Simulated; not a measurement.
# A two-dimensional sheet of AlPF₂ of the chair type: a line through an energy map, part 2 of 2

Aim: follow the energy of a two-dimensional sheet of AlPF₂ of the chair type (4 atoms in the cell) along one coordinate, thickness: height of F3 above F4, all heights scaled alike, with the other held at lattice constant a of the sheet (both vectors scaled alike) = 4.171 Å.

DFT PBE+D3(BJ), scalar-relativistic, plane waves, PAW. Earlier steps stand in the parts before.

## 7. A look at that input

This run ends as converged, with warnings (cutoff below recommended, slab electrons at coulomb cutoff). Its log warns: «basis.ecutwfc = 120 eV is below the records' recommended 420 eV ...»

The suspect setting: basis.ecutwfc is 120 eV. The basis cutoff is far too low: the plane waves can't represent the orbitals near the cores. The potentials' recommended cutoff is 420 eV.

To undo it: set basis.ecutwfc to 420.

| run | ending | energy change | gap (eV) | force (eV/Å) | cycles | time |
| --- | --- | --- | --- | --- | --- | --- |
| step 5 | converged | 0 | 1.40 | 1.29 | 8 | 12 s |
| altered | converged | +33.02 eV/atom | 1.39 | 2.53 | 11 | 2.2 s |

Changing the cutoff moves the energy by +33.02 eV/atom, and the largest force goes from 1.29 to 2.53 eV/Å. The lower cutoff gives the higher energy: the smaller basis describes the state less well. The log warns that the cutoff is under what these potentials recommend, so the shift is basis error.

## 8. The run at (4.171 Å, 4.035 Å)

input.yaml

```yaml
crystal:
  lattice:
    - [4.171, 0.0, 0.0]
    - [-2.0855, 3.6121919592, 0.0]
    - [0.0, 0.0, 32.0]
  atoms:
    - { symbol: Al, position: [0.3333333333, 0.6666666667, 0.5125196201] }
    - { symbol: P, position: [0.6666666667, 0.3333333333, 0.489264356] }
    - { symbol: F, position: [0.3333333333, 0.6666666667, 0.5643424194] }
    - { symbol: F, position: [0.6666666667, 0.3333333333, 0.4382486694] }
  periodic: [true, true, false]
basis:
  ecutwfc: 420
kpoints:
  mp_grid: { grid: [9, 9, 1] }
hamiltonian:
  xc: pbe
  dispersion: d3bj
scf:
  occupations: { method: gaussian, width: 0.02 }
output:
  forces: true
  stress: true
  eigenvalues: true
```

Launch:

```console
$ dft run input.yaml --threads 1 --pin off --max-ram 3072MiB --backend cpu --events-out ev --progress --plain --runs-dir out
```

What it wrote, shortened:

```text
[...]
SCF converged after 8 iterations
Free energy (F): -2911.658994 eV
[...]
E sigma→0 (E₀):  -2911.658994 eV
Fermi energy:    -6.526513 eV
[...]
--- Forces (eV/Å), atoms counted from 1 ---
  atom   1  Al    -0.00000000    -0.00000000    -0.39047159
  atom   2  P      0.00000000     0.00000000     0.37545368
  atom   3  F     -0.00000000    -0.00000000    -0.01388501
  atom   4  F      0.00000000     0.00000000     0.02865967
[...]
--- 2D stress c σ (N/m, compression-positive) ---
       -2.543021       0.000000       0.000000
        0.000000      -2.543021       0.000000
        0.000000       0.000000       0.000000
  P = ½ c Tr σ = -2.5430 N/m
--- Band table (eV; the first three rows and the last of 12) ---
  k-point 0: bands = ["-31.7843", "-29.3717", "-17.5478", "-13.6232", "-12.3769", "-12.3769", "-11.4092", "-10.3363", "-10.3363", "-7.2694", "-7.2694", "-5.7838", "-4.0170", "-2.2337", "-2.2337"]
[...]
```

It took 10 s on 1 thread of Intel Xeon Platinum 8488C (Sapphire Rapids), shared host; peak memory 0.54 GiB.

This gives gap on the mesh 1.49 eV; ionisation potential 8.06 eV (top face), 6.48 eV (bottom face); electron affinity 6.57 eV (top face), 5.00 eV (bottom face).

## 9. Point (4.171 Å, 4.123 Å)

input.yaml

```yaml
crystal:
  lattice:
    - [4.171, 0.0, 0.0]
    - [-2.0855, 3.6121919592, 0.0]
    - [0.0, 0.0, 32.0]
  atoms:
    - { symbol: Al, position: [0.3333333333, 0.6666666667, 0.5127644079] }
    - { symbol: P, position: [0.6666666667, 0.3333333333, 0.4890019658] }
    - { symbol: F, position: [0.3333333333, 0.6666666667, 0.5657174194] }
    - { symbol: F, position: [0.6666666667, 0.3333333333, 0.4368736694] }
  periodic: [true, true, false]
basis:
  ecutwfc: 420
kpoints:
  mp_grid: { grid: [9, 9, 1] }
hamiltonian:
  xc: pbe
  dispersion: d3bj
scf:
  occupations: { method: gaussian, width: 0.02 }
output:
  forces: true
  stress: true
  eigenvalues: true
```

Launch:

```console
$ dft run input.yaml --threads 1 --pin off --max-ram 3072MiB --backend cpu --events-out ev --progress --plain --runs-dir out
```

What it wrote, shortened:

```text
[...]
SCF converged after 8 iterations
Free energy (F): -2911.614617 eV
[...]
E sigma→0 (E₀):  -2911.614617 eV
Fermi energy:    -6.711876 eV
[...]
--- Forces (eV/Å), atoms counted from 1 ---
  atom   1  Al     0.00000000    -0.00000000     0.33763346
  atom   2  P      0.00000000     0.00000000    -0.33796612
  atom   3  F     -0.00000000    -0.00000000    -0.95418066
  atom   4  F      0.00000000     0.00000000     0.95461174
[...]
--- 2D stress c σ (N/m, compression-positive) ---
       -2.607613       0.000000       0.000000
       -0.000000      -2.607613       0.000000
        0.000000       0.000000       0.000000
  P = ½ c Tr σ = -2.6076 N/m
--- Band table (eV; the first three rows and the last of 12) ---
  k-point 0: bands = ["-31.5674", "-29.3284", "-17.6758", "-13.6228", "-12.2350", "-12.2350", "-11.4412", "-10.3120", "-10.3120", "-7.4901", "-7.4901", "-5.9338", "-4.4021", "-2.4306", "-2.4306"]
[...]
```

It took 11 s on 1 thread of Intel Xeon Platinum 8488C (Sapphire Rapids), shared host; peak memory 0.53 GiB.

This gives gap on the mesh 1.56 eV; ionisation potential 8.24 eV (top face), 6.74 eV (bottom face); electron affinity 6.68 eV (top face), 5.18 eV (bottom face).

## 10. Grid point (4.171 Å, 4.210 Å)

input.yaml

```yaml
crystal:
  lattice:
    - [4.171, 0.0, 0.0]
    - [-2.0855, 3.6121919592, 0.0]
    - [0.0, 0.0, 32.0]
  atoms:
    - { symbol: Al, position: [0.3333333333, 0.6666666667, 0.513006414] }
    - { symbol: P, position: [0.6666666667, 0.3333333333, 0.4887425573] }
    - { symbol: F, position: [0.3333333333, 0.6666666667, 0.5670767944] }
    - { symbol: F, position: [0.6666666667, 0.3333333333, 0.4355142944] }
  periodic: [true, true, false]
basis:
  ecutwfc: 420
kpoints:
  mp_grid: { grid: [9, 9, 1] }
hamiltonian:
  xc: pbe
  dispersion: d3bj
scf:
  occupations: { method: gaussian, width: 0.02 }
output:
  forces: true
  stress: true
  eigenvalues: true
```

Launch:

```console
$ dft run input.yaml --threads 1 --pin off --max-ram 3072MiB --backend cpu --events-out ev --progress --plain --runs-dir out
```

What it wrote, shortened:

```text
[...]
SCF converged after 7 iterations
Free energy (F): -2911.507517 eV
[...]
E sigma→0 (E₀):  -2911.507517 eV
Fermi energy:    -6.894107 eV
[...]
--- Forces (eV/Å), atoms counted from 1 ---
  atom   1  Al     0.00000000    -0.00000000     0.90881065
  atom   2  P      0.00000000     0.00000000    -0.89679221
  atom   3  F     -0.00000000    -0.00000000    -1.72204368
  atom   4  F      0.00000000     0.00000000     1.71011503
[...]
--- 2D stress c σ (N/m, compression-positive) ---
       -2.656774       0.000000       0.000000
        0.000000      -2.656774       0.000000
        0.000000       0.000000       0.000000
  P = ½ c Tr σ = -2.6568 N/m
--- Band table (eV; the first three rows and the last of 12) ---
  k-point 0: bands = ["-31.3722", "-29.2863", "-17.8077", "-13.6147", "-12.1064", "-12.1064", "-11.4673", "-10.2886", "-10.2886", "-7.7004", "-7.7004", "-6.0880", "-4.7720", "-2.6220", "-2.6220"]
[...]
```

Run time: 9.8 s. Hardware: 1 thread of Intel Xeon Platinum 8488C (Sapphire Rapids), shared host; peak memory 0.53 GiB.

Read from this run: gap on the mesh 1.61 eV; ionisation potential 8.42 eV (top face), 6.99 eV (bottom face); electron affinity 6.80 eV (top face), 5.37 eV (bottom face).

## 11. Point (4.171 Å, 4.298 Å)

input.yaml

```yaml
crystal:
  lattice:
    - [4.171, 0.0, 0.0]
    - [-2.0855, 3.6121919592, 0.0]
    - [0.0, 0.0, 32.0]
  atoms:
    - { symbol: Al, position: [0.3333333333, 0.6666666667, 0.5132512017] }
    - { symbol: P, position: [0.6666666667, 0.3333333333, 0.4884801671] }
    - { symbol: F, position: [0.3333333333, 0.6666666667, 0.5684517944] }
    - { symbol: F, position: [0.6666666667, 0.3333333333, 0.4341392944] }
  periodic: [true, true, false]
basis:
  ecutwfc: 420
kpoints:
  mp_grid: { grid: [9, 9, 1] }
hamiltonian:
  xc: pbe
  dispersion: d3bj
scf:
  occupations: { method: gaussian, width: 0.02 }
output:
  forces: true
  stress: true
  eigenvalues: true
```

Launch:

```console
$ dft run input.yaml --threads 1 --pin off --max-ram 3072MiB --backend cpu --events-out ev --progress --plain --runs-dir out
```

What it wrote, shortened:

```text
Warning: RAYON_NUM_THREADS=1 ignored (pool sized by the plan → 1); use --threads N
[...]
[... 5 set-up lines as earlier in the session ...]
[...]
Crystal: 4 atoms, lattice volume = 482.126 Å³
Basis set: ecut = 420 eV, 9269 PW (Γ), exchange–correlation on 60×60×432 points (8 copies of the dense FFT grid, shifted against one another)
Bands: 15, of which v1, the nominal top of the filled ones, is band 11 counted from 1 (10 counted from 0)
[... 2 set-up lines as earlier in the session ...]
k-points: 12 of 81 (time reversal used)
[...]
SCF iter   8: F=-2911.346152 eV  HF=-2911.346152 eV  |F-HF|=5.71e-8  |Δ(HF+E_count)|=   1.68e-7  Δρ=1.48e-6  dr2=6.70e-9  ethr=4.55e-10  ⟨swp⟩=9.8  Hψ=1132  notcnv=0
[...]
SCF converged after 8 iterations
Free energy (F): -2911.346152 eV
[...]
E sigma→0 (E₀):  -2911.346152 eV
Fermi energy:    -7.078413 eV
[...]
--- Forces (eV/Å), atoms counted from 1 ---
  atom   1  Al     0.00000000    -0.00000000     1.36046005
  atom   2  P     -0.00000000     0.00000000    -1.33857827
  atom   3  F     -0.00000000    -0.00000000    -2.35984184
  atom   4  F      0.00000000     0.00000000     2.33782526
[...]
--- 2D stress c σ (N/m, compression-positive) ---
       -2.693675       0.000000       0.000000
        0.000000      -2.693675       0.000000
        0.000000       0.000000       0.000000
  P = ½ c Tr σ = -2.6937 N/m
--- Band table (eV; the first three rows and the last of 12) ---
  k-point 0: bands = ["-31.1928", "-29.2459", "-17.9445", "-13.6000", "-11.9870", "-11.9870", "-11.4891", "-10.2665", "-10.2665", "-7.9045", "-7.9045", "-6.2525", "-5.1292", "-2.8115", "-2.8115"]
[...]
```

It took 9.3 s on 1 thread of Intel Xeon Platinum 8488C (Sapphire Rapids), shared host; peak memory 0.54 GiB.

From the log: gap on the mesh 1.65 eV; ionisation potential 8.59 eV (top face), 7.22 eV (bottom face); electron affinity 6.94 eV (top face), 5.57 eV (bottom face).

## 12. The line in numbers

What follows sums up all 2 parts.

```
thickness: height of F3 above F4, all heights scaled alike (Å)  step  energy (meV/atom)  slope (meV/atom per Å)  band gap on the k-mesh (eV)
                                                         3.773     3                 97                    −842                         1.21
                                                         3.860     4                 39                    −502                         1.31
                                                         3.948     5                  8                    −214                         1.40
                                                         4.035     8                  0                      23                         1.49
                                                         4.123     9                 11                     223                         1.56
                                                         4.210    10                 38                     387                         1.61
                                                         4.298    11                 78                     525                         1.65
```

Energies count from the lowest point of the line. Slopes come from the forces (and the stress, where the cell changes), not from differences of energies.

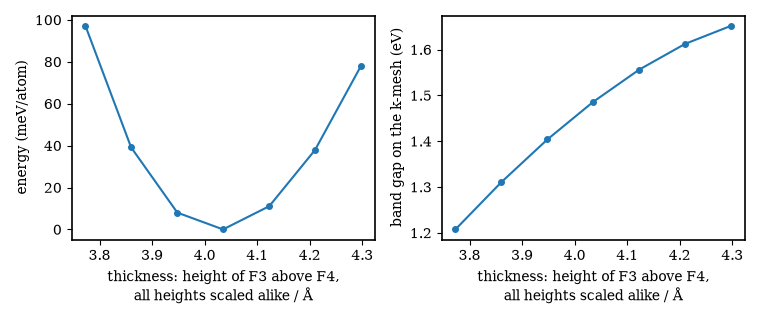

Energy and band gap on the k-mesh along the line.

```csv
run,outcome
"step 6, run with ecutwfc 120 eV (against step 5)","converged, 11 SCF cycles; not a sound result"
```

**Reading.** Along the line the energy is lowest at 4.035 Å. Energies and slopes round the minimum, fitted together, put the minimum at 4.0259 Å, with a curvature of about 2500 meV/atom per Å². The highest point computed, at 3.773 Å, lies 97 meV/atom above the lowest. This is one cut through a surface in two coordinates; the map's lowest point lies off it.

These are semilocal Kohn-Sham gaps, which aren't the measured quantity. Such gaps usually fall short of the measured ones.
